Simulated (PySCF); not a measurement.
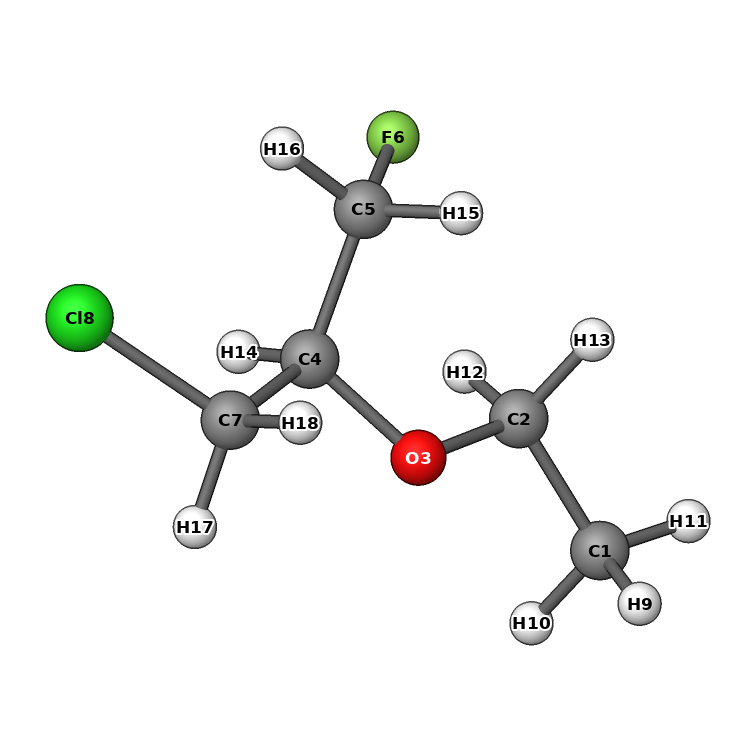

The questions are on isotropic NMR shieldings of the H atoms. Geometry: an image of a reaction path computed with GFN2-xTB, not a minimum. Properties computed with GIAO PBE0/pcSseg-1 NMR shielding, non-relativistic, gas phase (PySCF 2.14.0).

Q: Which H atom is the most shielded (lowest chemical shift)?

A: H11 (30.68 ppm).

Q: Which H atom is the least shielded (highest chemical shift)?

A: H16 (26.35 ppm).

Q: How wide is the range of H shifts?

A: 4.33 ppm.

List the isotropic NMR shieldings of the H atoms.

```
atom  σ (ppm)
  H9    30.40
 H10    30.29
 H11    30.68
 H12    27.97
 H13    27.69
 H14    27.68
 H15    27.01
 H16    26.35
 H17    28.01
 H18    28.63
```

Time and hardware: the PBE0/pcSseg-1 NMR shielding run behind this (18 atoms in its input) took 28 s (wall time) on one thread of Arm Neoverse V1, with a peak memory of 0.91 GiB. The host was shared with other jobs.
